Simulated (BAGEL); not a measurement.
# CH4BFN2 (SMILES FB1NCN1) at B3LYP/cc-pVDZ (density fitting with qzvpp-jkfit)

Aim: the energy change on altering one bond length of CH4BFN2 at B3LYP/cc-pVDZ (density fitting with qzvpp-jkfit), from 2 runs. 

Program for the calculation: BAGEL 1.2.2.

31 further runs of the same task are left out: 31 set aside as unsound or not needed.

### 1 The structure to begin with

CH4BFN2 has 9 atoms, charge 0, and is taken as a singlet. As SMILES, `FB1NCN1`. Geometry: relaxed at PBE0-D4/def2-TZVP.

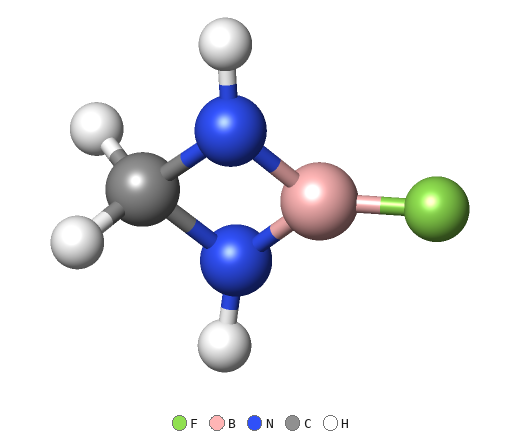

Viewed from a chosen angle; fluorine green, boron pink, nitrogen blue, carbon grey, hydrogen white.

### 2 The energy at B3LYP/cc-pVDZ (density fitting with qzvpp-jkfit)

input.json reads:

```json
{ "bagel" : [

{
  "title" : "molecule",
  "basis" : "cc-pvdz.json",
  "df_basis" : "qzvpp-jkfit",
  "angstrom" : true,
  "geometry" : [
    { "atom" : "F", "xyz" : [       1.881300,      -0.113600,       1.551000 ] },
    { "atom" : "B", "xyz" : [       0.864300,      -0.054700,       0.707100 ] },
    { "atom" : "N", "xyz" : [       0.760400,       0.328200,      -0.664900 ] },
    { "atom" : "C", "xyz" : [      -0.670600,       0.034300,      -0.566500 ] },
    { "atom" : "N", "xyz" : [      -0.526700,      -0.350900,       0.838800 ] },
    { "atom" : "H", "xyz" : [       1.306500,       0.137700,      -1.485600 ] },
    { "atom" : "H", "xyz" : [      -1.002900,      -0.788500,      -1.208900 ] },
    { "atom" : "H", "xyz" : [      -1.304900,       0.913000,      -0.726200 ] },
    { "atom" : "H", "xyz" : [      -1.219100,      -0.152000,       1.538000 ] }
  ]
},

{ "title" : "ks", "xc_func" : "b3lyp" },

{ "title" : "print", "file" : "orbitals.molden", "orbitals" : true }

]}
```

The basis set cc-pVDZ is read from a file made from the Basis Set Exchange's data (not shown).

Launch:

```bash
$ BAGEL_NUM_THREADS=1 BAGEL input.json > input.out
```

Standard output:

```text
* using 1 threads per process

  ===============================================================
  ===============================================================

  *** Geometry ***

  { "atom" : "F", "xyz" : [      3.555142,     -0.214673,      2.930965 ] },
  { "atom" : "B", "xyz" : [      1.633290,     -0.103368,      1.336225 ] },
  { "atom" : "N", "xyz" : [      1.436948,      0.620208,     -1.256479 ] },
  { "atom" : "C", "xyz" : [     -1.267250,      0.064818,     -1.070530 ] },
  { "atom" : "N", "xyz" : [     -0.995319,     -0.663105,      1.585102 ] },
  { "atom" : "H", "xyz" : [      2.468927,      0.260215,     -2.807377 ] },
  { "atom" : "H", "xyz" : [     -1.895206,     -1.490049,     -2.284490 ] },
  { "atom" : "H", "xyz" : [     -2.465904,      1.725320,     -1.372319 ] },
  { "atom" : "H", "xyz" : [     -2.303765,     -0.287238,      2.906399 ] },

  Number of auxiliary basis functions:      453

  Since a DF basis is specified, we compute 2- and 3-index integrals:
    o Being stored without compression. Storage requirement is 0.029 GB

  Number of basis functions:       90
  Number of electrons      :       38

    * METHOD: MOLECULE                             0.18

  *** Kohn-Sham DFT ***

    * Removing 18188 points whose weight is below 1.00e-10
    * Grid points: 115966

  === Nuclear Repulsion ===
   166.0363217946

       - DIIS with orbital gradients will be used.

  === KS iteration (b3lyp / cc-pvdz.json) ===
      0       -245.64453502          0.10940943           0.32
      1       -212.14305760          0.22271603           0.31
      2       -238.08560645          0.16180440           0.30
      3       -249.14618854          0.13269807           0.30
      4       -257.61474193          0.13045996           0.30
      5       -274.42149766          0.02014681           0.30
      6       -274.61162393          0.01674119           0.31
      7       -274.79022331          0.00546708           0.31
      8       -274.80302935          0.00354606           0.31
      9       -274.81136100          0.00117823           0.31
     10       -274.81218104          0.00023853           0.30
     11       -274.81220894          0.00003410           0.30
     12       -274.81220912          0.00002565           0.30
     13       -274.81220955          0.00000204           0.30
     14       -274.81220955          0.00000113           0.30
     15       -274.81220955          0.00000027           0.30
     16       -274.81220955          0.00000013           0.30
     17       -274.81220955          0.00000006           0.30
     18       -274.81220955          0.00000001           0.30
     19       -274.81220955          0.00000000           0.30
    * SCF iteration converged.

    * Permanent dipole moment:
           (    0.634114,    -0.036727,     0.526282) a.u.

    * METHOD: KS                                   6.72

    * METHOD: PRINT                                0.01

  ===============================================================
```

It took 7.2 s on 1 thread of Arm Neoverse V2, shared host; peak memory 0.47 GiB.

### 3 The distorted shape

input.json reads:

```json
{ "bagel": [

{
  "title": "molecule",
  "basis": "cc-pvdz.json",
  "df_basis": "qzvpp-jkfit",
  "angstrom": "true",
  "geometry": [
    { "atom": "F", "xyz": [    2.227512,   -0.213053,    1.201388 ] },
    { "atom": "B", "xyz": [    1.210512,   -0.154153,    0.357488 ] },
    { "atom": "N", "xyz": [    1.106612,    0.228747,   -1.014512 ] },
    { "atom": "C", "xyz": [   -0.324388,   -0.065153,   -0.916112 ] },
    { "atom": "N", "xyz": [   -0.180488,   -0.450353,    0.489188 ] },
    { "atom": "H", "xyz": [    1.652712,    0.038247,   -1.835212 ] },
    { "atom": "H", "xyz": [   -0.656688,   -0.887953,   -1.558512 ] },
    { "atom": "H", "xyz": [   -0.958688,    0.813547,   -1.075812 ] },
    { "atom": "H", "xyz": [   -1.219100,   -0.152000,    1.538000 ] }
  ]
},
{
  "title": "ks",
  "xc_func": "b3lyp"
},
{
  "title": "print",
  "file": "orbitals.molden",
  "orbitals": "true"
}

]}
```

The basis set cc-pVDZ is read from a file made from the Basis Set Exchange's data (not shown).

Launch:

```bash
$ BAGEL_NUM_THREADS=1 BAGEL input.json > input.out
```

Standard output:

```text
* using 1 threads per process

  ===============================================================
  ===============================================================

  *** Geometry ***

  { "atom" : "F", "xyz" : [      4.209388,     -0.402612,      2.270294 ] },
  { "atom" : "B", "xyz" : [      2.287536,     -0.291307,      0.675554 ] },
  { "atom" : "N", "xyz" : [      2.091194,      0.432269,     -1.917150 ] },
  { "atom" : "C", "xyz" : [     -0.613004,     -0.123121,     -1.731201 ] },
  { "atom" : "N", "xyz" : [     -0.341073,     -0.851044,      0.924431 ] },
  { "atom" : "H", "xyz" : [      3.123173,      0.072276,     -3.468048 ] },
  { "atom" : "H", "xyz" : [     -1.240960,     -1.677988,     -2.945161 ] },
  { "atom" : "H", "xyz" : [     -1.811658,      1.537381,     -2.032990 ] },
  { "atom" : "H", "xyz" : [     -2.303765,     -0.287238,      2.906399 ] },

  Number of auxiliary basis functions:      453

  Since a DF basis is specified, we compute 2- and 3-index integrals:
    o Being stored without compression. Storage requirement is 0.029 GB

  Number of basis functions:       90
  Number of electrons      :       38

    * METHOD: MOLECULE                             0.18

  *** Kohn-Sham DFT ***

    * Removing 17623 points whose weight is below 1.00e-10
    * Grid points: 116531

  === Nuclear Repulsion ===
   163.9780025305

       - DIIS with orbital gradients will be used.

  === KS iteration (b3lyp / cc-pvdz.json) ===
      0       -244.91246411          0.11187645           0.33
      1       -205.92690852          0.23215286           0.31
      2       -219.58518373          0.17450749           0.31
      3       -229.36577783          0.14803554           0.31
      4       -253.30130412          0.14818948           0.31
      5       -272.64694920          0.04896317           0.31
      6       -274.40077165          0.02370817           0.31
      7       -274.07669906          0.03275726           0.31
      8       -274.52154988          0.01507820           0.31
      9       -274.71999131          0.00396798           0.31
     10       -274.72893784          0.00133595           0.31
     11       -274.73001990          0.00029004           0.31
     12       -274.73005850          0.00013371           0.31
     13       -274.73006490          0.00009029           0.31
     14       -274.73006958          0.00003619           0.31
     15       -274.73007042          0.00000349           0.31
     16       -274.73007042          0.00000231           0.31
     17       -274.73007043          0.00000042           0.31
     18       -274.73007043          0.00000022           0.31
     19       -274.73007043          0.00000027           0.31
     20       -274.73007043          0.00000005           0.31
     21       -274.73007043          0.00000002           0.31
     22       -274.73007043          0.00000000           0.31
    * SCF iteration converged.

    * Permanent dipole moment:
           (    0.586346,    -0.093413,     0.598039) a.u.

    * METHOD: KS                                   7.72

    * METHOD: PRINT                                0.01

  ===============================================================
```

It took 8.1 s on 1 thread of Arm Neoverse V2, shared host; peak memory 0.47 GiB.

### 4 Summary of results

At B3LYP/cc-pVDZ (density fitting with qzvpp-jkfit):

| quantity | value |
| --- | --- |
| first shape: total energy | -274.81221 Eh |
| first shape: dipole moment | 2.10 D |
| first shape: HOMO energy | -6.73 eV |
| first shape: LUMO energy | 1.72 eV |
| first shape: HOMO–LUMO gap | 8.45 eV |
| distorted shape: total energy | -274.73007 Eh |
| distorted shape: dipole moment | 2.14 D |
| distorted shape: HOMO energy | -6.69 eV |
| distorted shape: LUMO energy | -1.39 eV |
| distorted shape: HOMO–LUMO gap | 5.30 eV |
| energy change with the N5–H9 bond stretched from 1.004 to 1.506 Å | 2.235 eV |

**Reading.** With the N5–H9 bond stretched from 1.004 to 1.506 Å the energy rises by 2.24 eV (52 kcal/mol). The first shape isn't relaxed at this level, so the change isn't measured from a minimum.
